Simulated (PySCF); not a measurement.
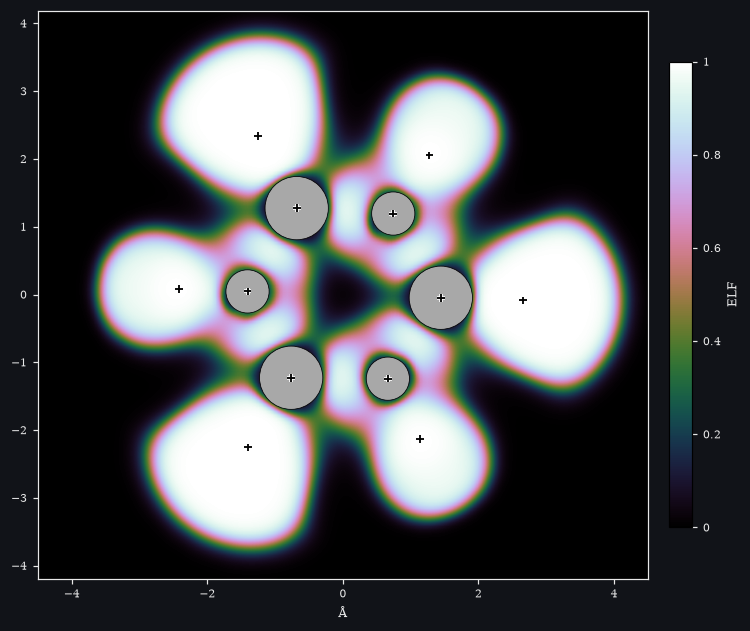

The electron localisation function on a plane through atoms (crosses mark nuclei in the plane; grey discs cover the cores).

The calculation used PySCF 2.14.0, PBE0/pcSseg-1, SCF density, gas phase, non-relativistic.

Candidates:
A. C$_{3}$H$_{10}$FNSi$_{2}$
B. C$_{6}$H$_{5}$N
C. B$_{3}$H$_{6}$N$_{3}$

Which system is this?

Answer. Candidate C: B$_{3}$H$_{6}$N$_{3}$ on the molecular plane, which holds B, H and N. B–N (1.43 Å): the ELF peaks at about 0.95 between the atoms; a shared but strongly polarised pair. N–H (1.01 Å): the ELF climbs to about 1 towards the hydrogen, as it does in any bond to H; an ordinary covalent bond to hydrogen.

Time and hardware: 3 timed runs behind this (PBE0/pcSseg-1 NMR shielding) took 43 to 99 s of wall time each, on one thread of AMD EPYC or Intel Xeon at 2.5 GHz. Shared hosts.
